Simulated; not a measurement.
# ZnCdTe₂ seen along its three axes

ZnCdTe₂ (space group P4̄m2, No. 115); a = 4.465 Å and c = 6.380 Å. This is the relaxed structure, by r²SCAN.

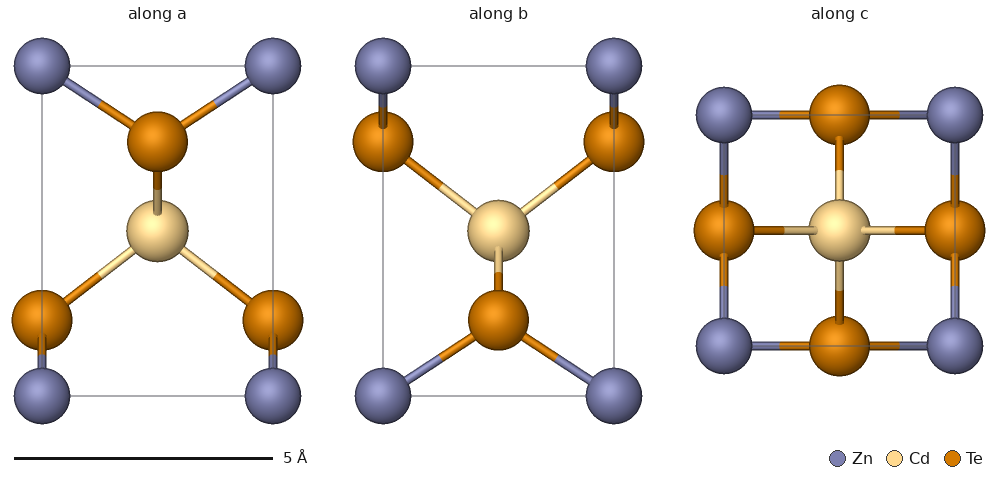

Down c the outline of the cell is a square, 4.46 Å on a side. The other two views show the cell's height c = 6.38 Å.

Atoms that lie behind one another merge in such a view: the 13 balls drawn show at 8 places down a, 8 places down b and 9 places down c.

The structure was constructed for the calculation and doesn't come from an experiment.

Run time: 77 s on 4 threads of Intel Xeon at 2.50GHz (Skylake/Cascade Lake), shared host (cell relaxation, r2SCAN, ZnCdTe2, 4 atoms, k-mesh 6×6×4, cutoff 500 eV).
